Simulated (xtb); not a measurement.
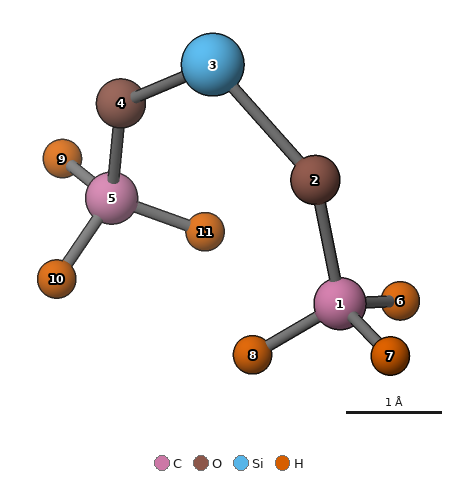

*The structure (ball-and-stick view, seen at a tilt; atoms are numbered from 1 in the order of the input).*

Bond lengths as drawn: C–H 1.09 Å, C–O 1.41 Å and O–Si 1.64 Å.

**C$_{2}$H$_{6}$O$_{2}$Si: energy and gradient calculation**

- system: C$_{2}$H$_{6}$O$_{2}$Si, SMILES CO[Si]OC
- method: GFN0-xTB (xtb 6.7.1)

The geometry comes from this level: PBE0-D4/def2-TZVP.

## The program's output
```
* xtb version 6.7.1
   ID    Z sym.   atoms
    1    6 c      1, 5
    2    8 o      2, 4
    3   14 si     3
    4    1 h      6-11

           -------------------------------------------------
          |                Calculation Setup                |
           -------------------------------------------------

          program call               : xtb coord --grad --gfn 0 --input detailed.inp --parallel 1
          coordinate file            : coord
          omp threads                :                     1

           -------------------------------------------------
          |                 G F N 0 - x T B                 |
           -------------------------------------------------

      * Hamiltonian:
        H0-scaling (s, p, d)           2.000000    2.486800    2.270000
        zeta-weighting                 1.000000
      * Dispersion:
        s8                             2.850000
        a1                             0.800000
        a2                             4.600000
        s9                             0.000000
      * Repulsion:
        kExp                           1.500000
        rExp                           1.000000
      * Coulomb:
        alpha                          0.000000
        third order                    atomic
        anisotropic                    false
      * Polar bond correction:
        rad-shift                      0.053700
        strength                      -0.012900
        en-exp                         3.484700
        en-scale                       0.509700

          ...................................................
          :                      SETUP                      :
          :.................................................:
          :  # basis functions                  38          :
          :  # atomic orbitals                  37          :
          :  # shells                           23          :
          :  # electrons                        30          :
          :  electronic temp.          300.0000000     K    :
          :  accuracy                    1.0000000          :
          :  -> integral cutoff          0.2500000E+02      :
          :  -> integral neglect         0.1000000E-07      :
          ...................................................
  Checking positiv definite overlap ...  done.

         #    Occupation            Energy/Eh            Energy/eV
      -------------------------------------------------------------
         1        2.0000           -0.6837151             -18.6048
       ...           ...                  ...                  ...
         9        2.0000           -0.5340583             -14.5325
        10        2.0000           -0.5189976             -14.1226
        11        2.0000           -0.4496519             -12.2357
        12        2.0000           -0.4304311             -11.7126
        13        2.0000           -0.4222340             -11.4896
        14        2.0000           -0.4160299             -11.3207
        15        2.0000           -0.3752238             -10.2104 (HOMO)
        16                         -0.2890042              -7.8642 (LUMO)
        17                         -0.2312618              -6.2930
        18                         -0.1760987              -4.7919
        19                         -0.1520958              -4.1387
        20                         -0.1400153              -3.8100
       ...                                ...                  ...
        37                          0.4238682              11.5340
      -------------------------------------------------------------
                  HL-Gap            0.0862196 Eh            2.3462 eV
             Fermi-level            0.0000000 Eh            0.0000 eV

 EHT (total)                   0 d,  0 h,  0 min,  0.002 sec
 EHT setup                      ...        0 min,  0.000 sec (  2.980%)
 Coordination number            ...        0 min,  0.000 sec (  1.828%)
 EEQ model density              ...        0 min,  0.000 sec (  1.641%)
 D4 Dispersion                  ...        0 min,  0.000 sec (  5.383%)
 Integral evaluation            ...        0 min,  0.001 sec ( 28.869%)
 Cholesky factorization         ...        0 min,  0.000 sec (  1.693%)
 Zeroth order Hamiltonian       ...        0 min,  0.000 sec ( 14.463%)
 Gradient calculation           ...        0 min,  0.001 sec ( 40.116%)

         :::::::::::::::::::::::::::::::::::::::::::::::::::::
         ::                     SUMMARY                     ::
         :::::::::::::::::::::::::::::::::::::::::::::::::::::
         :: total energy             -15.805809158451 Eh    ::
         :: gradient norm              0.045226489118 Eh/a0 ::
         :: HOMO-LUMO gap              2.346155077050 eV    ::
         ::.................................................::
         :: H0 energy                -15.817243912450 Eh    ::
         :: repulsion energy           0.150426178917 Eh    ::
         :: electrostat energy        -0.111012927806 Eh    ::
         :: -> Gsolv                   0.000000000000 Eh    ::
         ::    -> Gsasa                0.000000000000 Eh    ::
         ::    -> Gshift               0.000000000000 Eh    ::
         :: dispersion energy         -0.002871738036 Eh    ::
         :: short-range corr.         -0.025106759076 Eh    ::
         :: add. restraining           0.000000000000 Eh    ::
         :: total charge               0.000000000000 e     ::
         :::::::::::::::::::::::::::::::::::::::::::::::::::::

           -------------------------------------------------
          |                Property Printout                |
           -------------------------------------------------

    * Orbital Energies and Occupations

         #    Occupation            Energy/Eh            Energy/eV
      -------------------------------------------------------------
         1        2.0000           -0.6837151             -18.6048
       ...           ...                  ...                  ...
         3        2.0000           -0.6253078             -17.0155
         4        2.0000           -0.6144938             -16.7212
         5        2.0000           -0.5577240             -15.1764
         6        2.0000           -0.5428631             -14.7721
         7        2.0000           -0.5380862             -14.6421
         8        2.0000           -0.5350143             -14.5585
         9        2.0000           -0.5340583             -14.5325
        10        2.0000           -0.5189976             -14.1226
        11        2.0000           -0.4496519             -12.2357
        12        2.0000           -0.4304311             -11.7126
        13        2.0000           -0.4222340             -11.4896
        14        2.0000           -0.4160299             -11.3207
        15        2.0000           -0.3752238             -10.2104 (HOMO)
        16                         -0.2890042              -7.8642 (LUMO)
        17                         -0.2312618              -6.2930
        18                         -0.1760987              -4.7919
        19                         -0.1520958              -4.1387
        20                         -0.1400153              -3.8100
        21                         -0.1137660              -3.0957
        22                         -0.1008591              -2.7445
        23                         -0.0771604              -2.0996
        24                         -0.0727921              -1.9808
        25                         -0.0527079              -1.4343
        26                         -0.0256580              -0.6982
       ...                                ...                  ...
        37                          0.4238682              11.5340
      -------------------------------------------------------------
                  HL-Gap            0.0862196 Eh            2.3462 eV
             Fermi-level            0.0000000 Eh            0.0000 eV

     #   Z          covCN         q      C6AA      α(0)
     1   6 c        3.638     0.023    22.916     6.960
     2   8 o        1.620    -0.545    23.713     6.586
     3  14 si       1.570     0.673   201.372    29.517
     4   8 o        1.620    -0.544    23.712     6.586
     5   6 c        3.638     0.023    22.917     6.960
     6   1 h        0.924     0.060     2.201     2.320
     7   1 h        0.924     0.069     2.101     2.267
     8   1 h        0.924     0.056     2.246     2.344
     9   1 h        0.924     0.069     2.101     2.267
    10   1 h        0.924     0.060     2.200     2.320
    11   1 h        0.924     0.056     2.247     2.344

 Mol. C6AA /au·bohr⁶  :       1742.865423
 Mol. C8AA /au·bohr⁸  :      58620.444789
 Mol. α(0) /au        :         70.468652

Wiberg/Mayer (AO) data.
largest (>0.10) Wiberg bond orders for each atom

 ---------------------------------------------------------------------------
     #   Z sym  total        # sym  WBO       # sym  WBO       # sym  WBO
 ---------------------------------------------------------------------------
     1   6 c    3.945 --     6 h    0.980     8 h    0.980     7 h    0.979
                             2 o    0.958
     2   8 o    2.250 --     3 si   1.212     1 c    0.958
     3  14 si   2.563 --     2 o    1.212     4 o    1.212
     4   8 o    2.250 --     3 si   1.212     5 c    0.958
     5   6 c    3.945 --    10 h    0.980    11 h    0.980     9 h    0.979
                             4 o    0.958
     6   1 h    0.997 --     1 c    0.980
     7   1 h    1.004 --     1 c    0.979
     8   1 h    0.987 --     1 c    0.980
     9   1 h    1.004 --     5 c    0.979
    10   1 h    0.997 --     5 c    0.980
    11   1 h    0.987 --     5 c    0.980
 ---------------------------------------------------------------------------

Topologies differ in total number of bonds
Writing topology from bond orders to xtbtopo.mol

 dipole moment from electron density (au)
     X       Y       Z
   0.0676  -0.1874  -0.7392  total (Debye):    1.946

           -------------------------------------------------
          | TOTAL ENERGY              -15.805809158451 Eh   |
          | GRADIENT NORM               0.045226489118 Eh/α |
          | HOMO-LUMO GAP               2.346155077050 eV   |
           -------------------------------------------------

------------------------------------------------------------------------
------------------------------------------------------------------------
 total:
 *  cpu-time:     0 d,  0 h,  0 min,  0.011 sec
 * ratio c/w:     1.000 speedup
 SCF:
 *  cpu-time:     0 d,  0 h,  0 min,  0.002 sec
 * ratio c/w:     0.999 speedup
```

## Standard error
```
normal termination of xtb
```

This output came from the following input.

## Input (coord)
```
$coord
     -2.447195331390      1.658801592197     -1.153866771696  c
     -2.274663336212      1.784279406872      1.496852063316  o
     -0.333914606221      0.945618952763      3.768680810341  si
      1.928654482793     -0.782913533432      2.533933760511  o
      2.556610474006     -1.918827906945      0.212783161633  c
     -3.331965102940     -0.115084320990     -1.739492897718  h
     -3.624305734420      3.219904343750     -1.814515024866  h
     -0.594129893582      1.808845846492     -2.054699215306  h
      3.756964508368     -3.556653539158      0.581657701160  h
      3.607865117136     -0.598098318444     -0.979445050394  h
      0.879667511013     -2.553586912207     -0.813338124039  h
$end
```

## File detailed.inp
```
$chrg 0
$spin 0
$end
```

Launch command:
```bash
xtb coord --grad --gfn 0 --input detailed.inp --parallel 1 | tee xtb.out
```

## Key numbers

| quantity | value |
| --- | --- |
| outcome | converged |
| electrons treated | 30 |
| total energy | −15.805809 hartree |
| dispersion energy | −0.002872 hartree |
| basis functions | 38 |
| largest force | 1.453 eV/Å |
| HOMO | −10.21 eV |
| LUMO | −7.86 eV |
| dipole moment | 1.95 D |
| hardware | 1 thread of AMD EPYC (Zen 5), 450 GiB of memory available, shared host |
| peak memory | 0.068 GiB |
